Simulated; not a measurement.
**Run report: TiH$_{2}$BrCl$_{2}$OF, geometry relaxation (part 1 of 2)**

TiH$_{2}$BrCl$_{2}$OF, computed with RKS PBE/def2-SVP.

The input holds or restrains some coordinates. It belongs to a series of runs on one base structure; here: pulled along the bonds that form and break, towards end B. Figures and captions count atoms from 1; the log counts them from 0 in places.

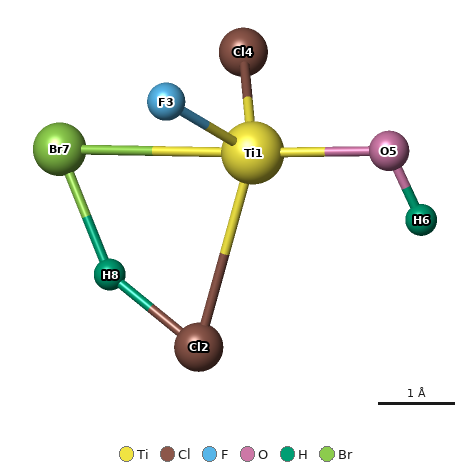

Fig. 1: The input geometry (ball-and-stick view, seen at a tilt; atoms are numbered from 1 in the order of the input). Sticks mark near contacts. Bond lengths as drawn: Br–H 1.79 Å, Br–Ti 2.85 Å, Cl–H 1.60 Å, Cl–Ti 2.37 to 2.72 Å, F–Ti 1.83 Å, H–O 1.01 Å and O–Ti 1.92 Å.

Key numbers:

| quantity | value |
| --- | --- |
| outcome | converged under the restraints of the input |
| total energy | −122956.7246 eV |
| mean-field energy | −122956.7246 eV |
| largest force (length of the vector) at the end, held atoms and coordinates included | 1.070 eV/Å |
| hardware | 4 threads of Arm Neoverse V1, 24 GiB of memory available, shared host |
| wall time | 60 s (CPU time 3.8 min) |
| peak memory | 0.24 GiB |

Input file:
```yaml
crystal:
  periodic: [false, false, false]
  atoms:
    - { symbol: Ti, position_ang: [0.0, 0.0, 0.0] }
    - { symbol: Cl, position_ang: [0.0, 0.0, 2.72] }
    - { symbol: F, position_ang: [1.7257, 0.0, -0.6094] }
    - { symbol: Cl, position_ang: [-1.1163, 1.9339, -0.7892] }
    - { symbol: O, position_ang: [-0.9043, -1.5667, -0.6394] }
    - { symbol: H, position_ang: [-1.359, -2.0324, 0.133] }
    - { symbol: Br, position_ang: [1.0684, 2.4846, 0.8987] }
    - { symbol: H, position_ang: [0.6013, 1.3982, 2.2375] }
basis:
  gaussian: { orbitals: def2-SVP }
hamiltonian:
  xc: pbe
relax:
  f_tol: 0.15
  max_steps: 25
  restrain:
    - { distance: [0, 6], at: 2.55, k: 30.0 }
    - { distance: [7, 1], at: 1.37, k: 30.0 }
    - { distance: [0, 1], at: 3.57, k: 30.0 }
    - { distance: [7, 6], at: 2.75, k: 30.0 }
output:
  orbitals: {}
```

Run as:
```bash
dft run input.yaml --threads 4 --pin off --max-ram 5120MiB --backend cpu --events-out ev --progress --plain --runs-dir out
```

The program's output:
```
The last accepted step is kept in [file] (removed where the run ends without a failure and the disk answers)
Engine: dft, aarch64-unknown-linux-gnu
Functional definition: PBE
  parameter kappa = 0.804
  parameter beta = 0.06672455060314922
  exchange = pbe_x(kappa = kappa, mu = beta*pi^2/3)
  correlation = pbe_c(beta = beta)
1522 factors; their error is unknown
mean field evaluation 1: about -122943.3348 eV, gradient 7.4e1 eV
mean field evaluation 2: about -122357.6759 eV, gradient 4.4e2 eV
mean field evaluation 4: about -122806.4418 eV, gradient 2.6e2 eV
mean field evaluation 8: about -122954.4222 eV, gradient 6.1e-2 eV
mean field evaluation 16: about -122930.5770 eV, gradient 7.4e1 eV
mean field -122954.32638016 eV, -4518.4881530351 hartree, gradient 9.6e-6 eV, S^2 0.000000; 3 other end points of the search recorded, 0 dependent functions left out
the calculation of the forces begins
reference -122954.32647775 eV, -4518.4881566216 hartree; 55, 55 occupied and 82, 82 virtual orbitals, 1522 factors
relax step   1: F+E_penalty+E_count = -122954.32638016 eV  Δ(F+E_penalty+E_count) = +0.000e0 eV  max|allowed force component| = 2.483e0 eV/Å  E_restraint = 26.88899248 eV  max|allowed force component, restraints' pulls added| = 2.396e1 eV/Å  Δτ_max = 0.0000 Å  (120 SCF iters, accepted)
  distance Ti 0 - Br 6 = 2.8500 Å
  distance H 7 - Cl 1 = 1.5967 Å
  distance Ti 0 - Cl 1 = 2.7200 Å
  distance H 7 - Br 6 = 1.7863 Å
these checks for a lower state are left out or cut short: starts, cluster_reference, orbital_swaps, neighbouring_geometries, increment
1522 factors; their error is unknown
mean field evaluation 32: about -122954.2246 eV, gradient 1.3e-1 eV
mean field -122954.12916109 eV, -4518.4809053682 hartree, gradient 1.5e-5 eV, S^2 0.000000; 0 other end points of the search recorded, 0 dependent functions left out
[... from here on the field's lines of each further geometry are left out, up to the last ...]
relax step   2: F+E_penalty+E_count = -122954.12916109 eV  Δ(F+E_penalty+E_count) = +1.972e-1 eV  max|allowed force component| = 2.003e0 eV/Å  E_restraint = 11.73078413 eV  max|allowed force component, restraints' pulls added| = 1.550e1 eV/Å  Δτ_max = 0.1909 Å  (50 SCF iters, accepted)
relax step   3: F+E_penalty+E_count = -122954.00579073 eV  Δ(F+E_penalty+E_count) = +1.234e-1 eV  max|allowed force component| = 2.001e0 eV/Å  E_restraint = 3.16966105 eV  max|allowed force component, restraints' pulls added| = 7.864e0 eV/Å  Δτ_max = 0.1948 Å  (43 SCF iters, accepted)
relax step   4: F+E_penalty+E_count = -122954.48496217 eV  Δ(F+E_penalty+E_count) = -4.792e-1 eV  max|allowed force component| = 1.797e0 eV/Å  E_restraint = 0.18076938 eV  max|allowed force component, restraints' pulls added| = 1.797e0 eV/Å  Δτ_max = 0.1978 Å  (47 SCF iters, accepted)
relax step   5: F+E_penalty+E_count = -122955.17414846 eV  Δ(F+E_penalty+E_count) = -6.892e-1 eV  max|allowed force component| = 1.122e0 eV/Å  E_restraint = 0.01213316 eV  max|allowed force component, restraints' pulls added| = 1.122e0 eV/Å  Δτ_max = 0.1949 Å  (41 SCF iters, accepted)
relax step   6: F+E_penalty+E_count = -122955.66406311 eV  Δ(F+E_penalty+E_count) = -4.899e-1 eV  max|allowed force component| = 8.999e-1 eV/Å  E_restraint = 0.02734372 eV  max|allowed force component, restraints' pulls added| = 8.999e-1 eV/Å  Δτ_max = 0.1949 Å  (39 SCF iters, accepted)
relax step   7: F+E_penalty+E_count = -122955.99000789 eV  Δ(F+E_penalty+E_count) = -3.259e-1 eV  max|allowed force component| = 1.115e0 eV/Å  E_restraint = 0.00916978 eV  max|allowed force component, restraints' pulls added| = 8.484e-1 eV/Å  Δτ_max = 0.1949 Å  (37 SCF iters, accepted)
relax step   8: F+E_penalty+E_count = -122956.21713591 eV  Δ(F+E_penalty+E_count) = -2.271e-1 eV  max|allowed force component| = 1.078e0 eV/Å  E_restraint = 0.01306801 eV  max|allowed force component, restraints' pulls added| = 6.838e-1 eV/Å  Δτ_max = 0.1949 Å  (36 SCF iters, accepted)
relax step   9: F+E_penalty+E_count = -122956.33805264 eV  Δ(F+E_penalty+E_count) = -1.209e-1 eV  max|allowed force component| = 8.996e-1 eV/Å  E_restraint = 0.02708802 eV  max|allowed force component, restraints' pulls added| = 2.282e-1 eV/Å  Δτ_max = 0.1523 Å  (37 SCF iters, accepted)
relax step  10: F+E_penalty+E_count = -122956.36783558 eV  Δ(F+E_penalty+E_count) = -2.978e-2 eV  max|allowed force component| = 7.823e-1 eV/Å  E_restraint = 0.03291586 eV  max|allowed force component, restraints' pulls added| = 1.267e-1 eV/Å  Δτ_max = 0.1075 Å  (33 SCF iters, accepted)
relax step  11: F+E_penalty+E_count = -122956.39588949 eV  Δ(F+E_penalty+E_count) = -2.805e-2 eV  max|allowed force component| = 9.718e-1 eV/Å  E_restraint = 0.02644217 eV  max|allowed force component, restraints' pulls added| = 6.318e-1 eV/Å  Δτ_max = 0.1956 Å  (37 SCF iters, accepted)
relax step  12: F+E_penalty+E_count = -122956.43111289 eV  Δ(F+E_penalty+E_count) = -3.522e-2 eV  max|allowed force component| = 1.067e0 eV/Å  E_restraint = 0.02425815 eV  max|allowed force component, restraints' pulls added| = 1.040e0 eV/Å  Δτ_max = 0.1995 Å  (37 SCF iters, accepted)
relax step  13: F+E_penalty+E_count = -122956.49671770 eV  Δ(F+E_penalty+E_count) = -6.560e-2 eV  max|allowed force component| = 9.943e-1 eV/Å  E_restraint = 0.01788156 eV  max|allowed force component, restraints' pulls added| = 8.746e-1 eV/Å  Δτ_max = 0.1921 Å  (37 SCF iters, accepted)
relax step  14: F+E_penalty+E_count = -122956.57371619 eV  Δ(F+E_penalty+E_count) = -7.700e-2 eV  max|allowed force component| = 8.877e-1 eV/Å  E_restraint = 0.02379235 eV  max|allowed force component, restraints' pulls added| = 5.300e-1 eV/Å  Δτ_max = 0.1949 Å  (37 SCF iters, accepted)
relax step  15: F+E_penalty+E_count = -122956.61699488 eV  Δ(F+E_penalty+E_count) = -4.328e-2 eV  max|allowed force component| = 1.151e0 eV/Å  E_restraint = 0.01738099 eV  max|allowed force component, restraints' pulls added| = 5.415e-1 eV/Å  Δτ_max = 0.1940 Å  (37 SCF iters, accepted)
relax step  16: F+E_penalty+E_count = -122956.65304403 eV  Δ(F+E_penalty+E_count) = -3.605e-2 eV  max|allowed force component| = 8.820e-1 eV/Å  E_restraint = 0.02645944 eV  max|allowed force component, restraints' pulls added| = 6.032e-1 eV/Å  Δτ_max = 0.1859 Å  (38 SCF iters, accepted)
relax step  17: F+E_penalty+E_count = -122956.67329569 eV  Δ(F+E_penalty+E_count) = -2.025e-2 eV  max|allowed force component| = 8.117e-1 eV/Å  E_restraint = 0.02983871 eV  max|allowed force component, restraints' pulls added| = 5.126e-1 eV/Å  Δτ_max = 0.0588 Å  (32 SCF iters, accepted)
relax step  18: F+E_penalty+E_count = -122956.68315200 eV  Δ(F+E_penalty+E_count) = -9.856e-3 eV  max|allowed force component| = 8.134e-1 eV/Å  E_restraint = 0.02544459 eV  max|allowed force component, restraints' pulls added| = 2.528e-1 eV/Å  Δτ_max = 0.0547 Å  (32 SCF iters, accepted)
relax step  19: F+E_penalty+E_count = -122956.69995255 eV  Δ(F+E_penalty+E_count) = -1.680e-2 eV  max|allowed force component| = 7.638e-1 eV/Å  E_restraint = 0.02944266 eV  max|allowed force component, restraints' pulls added| = 3.512e-1 eV/Å  Δτ_max = 0.0603 Å  (32 SCF iters, accepted)
relax step  20: F+E_penalty+E_count = -122956.70906377 eV  Δ(F+E_penalty+E_count) = -9.111e-3 eV  max|allowed force component| = 7.757e-1 eV/Å  E_restraint = 0.02811677 eV  max|allowed force component, restraints' pulls added| = 3.646e-1 eV/Å  Δτ_max = 0.0738 Å  (31 SCF iters, accepted)
relax step  21: F+E_penalty+E_count = -122956.72358109 eV  Δ(F+E_penalty+E_count) = -1.452e-2 eV  max|allowed force component| = 7.401e-1 eV/Å  E_restraint = 0.03050005 eV  max|allowed force component, restraints' pulls added| = 1.898e-1 eV/Å  Δτ_max = 0.0881 Å  (32 SCF iters, accepted)
the calculation of the forces begins
reference -122956.72464837 eV, -4518.5762877663 hartree; 55, 55 occupied and 82, 82 virtual orbitals, 1522 factors
relax step  22: F+E_penalty+E_count = -122956.72455459 eV  Δ(F+E_penalty+E_count) = -9.735e-4 eV  max|allowed force component| = 7.408e-1 eV/Å  E_restraint = 0.03083660 eV  max|allowed force component, restraints' pulls added| = 1.257e-2 eV/Å  Δτ_max = 0.0087 Å  (33 SCF iters, accepted)
```

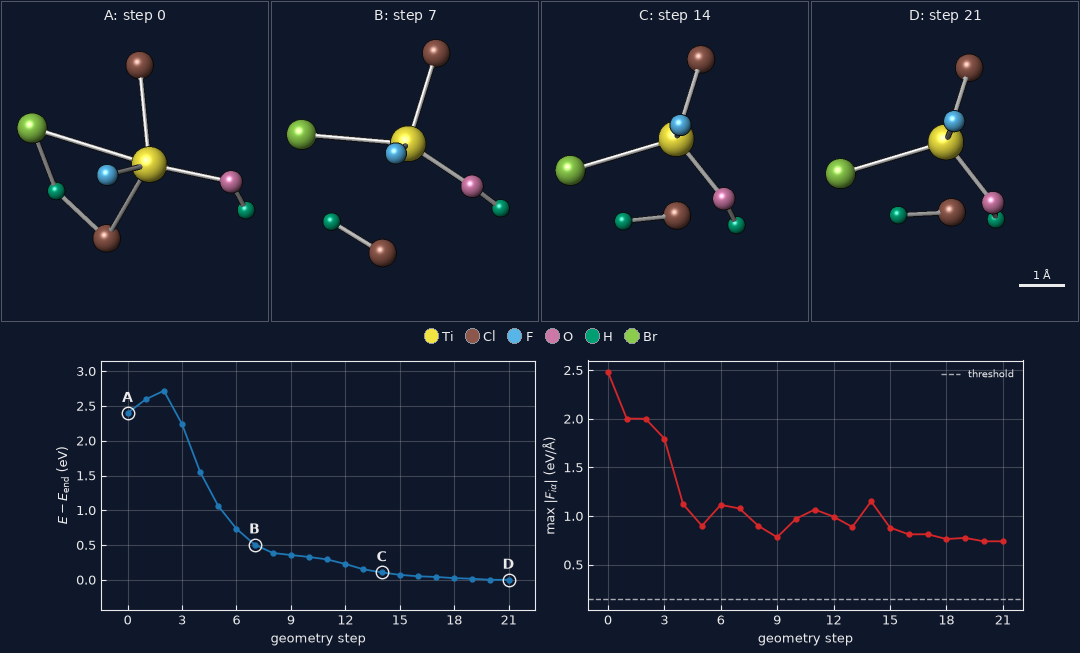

Fig. 2: Frames of the restrained relaxation (ball-and-stick view, seen at a tilt) above the curves, on which the letters mark them (the first geometry is step 0 here and step 1 in the log).

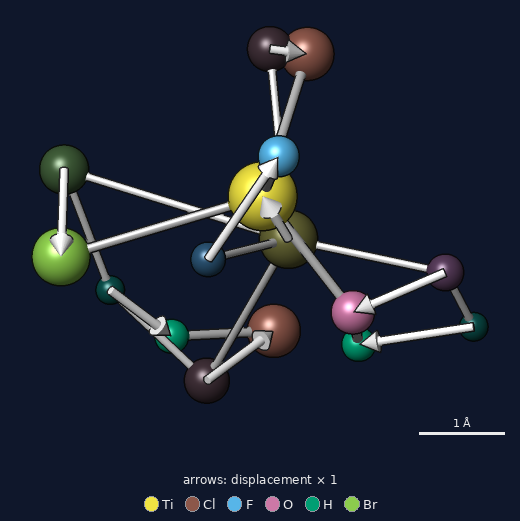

Fig. 3: Start (faint) and end (solid) with the displacements as white arrows, at true length (ball-and-stick view, seen at a tilt). The two geometries are laid on each other by the best rigid fit. After 21 geometry steps the energy has fallen by 2.398 eV. The largest force component goes from 2.5 to 0.74 eV/Å. F3 moves most after the best rigid fit: 1.59 Å. By element the largest moves are F 1.59 Å, H 1.41 Å, Br 1.28 Å, Cl 1.27 Å, O 1.19 Å, Ti 0.77 Å. Among the contacts that change: Br7–H8 1.786 → 2.745 Å, Ti1–Cl2 2.720 → 3.578 Å, Ti1–Br7 2.850 → 2.516 Å, Cl2–H8 1.597 → 1.342 Å. Bonds break: Br7–H8 (1.79 → 2.74 Å), Ti1–Cl2 (2.72 → 3.58 Å). Among the angles that change: O5–Ti1–Br7 173.5° → 109.1°, Cl4–Ti1–Br7 64.5° → 110.6°, F3–Ti1–Br7 75.6° → 109.3°. (Atoms are counted from 1 in the order of the input.)

```
  distance Ti 0 - Br 6 = 2.5159 Å
  distance H 7 - Cl 1 = 1.3416 Å
  distance Ti 0 - Cl 1 = 3.5776 Å
  distance H 7 - Br 6 = 2.7447 Å
1522 factors; their error is unknown
mean field -122956.72455459 eV, -4518.5762843200 hartree, gradient 1.3e-5 eV, S^2 0.000000; 1 other end points of the search recorded, 0 dependent functions left out
the calculation of the forces begins
reference -122956.72464837 eV, -4518.5762877663 hartree; 55, 55 occupied and 82, 82 virtual orbitals, 1522 factors
Total energy: -122956.72464837 eV, -4518.5762877663 hartree
Atom 0 at     0.318973     0.410682    -0.554680 Å, force     0.738770     0.553136     0.395013 eV/Å
Atom 1 at    -1.219663     0.106361     2.660836 Å, force     0.647730     0.386810     0.223708 eV/Å
Atom 2 at     1.095313     0.153751    -2.085523 Å, force    -0.001269    -0.000715     0.001306 eV/Å
Atom 3 at    -1.554601     1.505767    -0.855560 Å, force    -0.003530    -0.000133     0.000446 eV/Å
Atom 4 at     0.020100    -1.173580     0.143389 Å, force    -0.002253    -0.007300     0.003083 eV/Å
Atom 5 at    -0.467511    -1.233101     1.002362 Å, force    -0.004227    -0.002211     0.003287 eV/Å
Atom 6 at     1.866095     1.697543     0.955360 Å, force    -0.740818    -0.578155    -0.511057 eV/Å
```
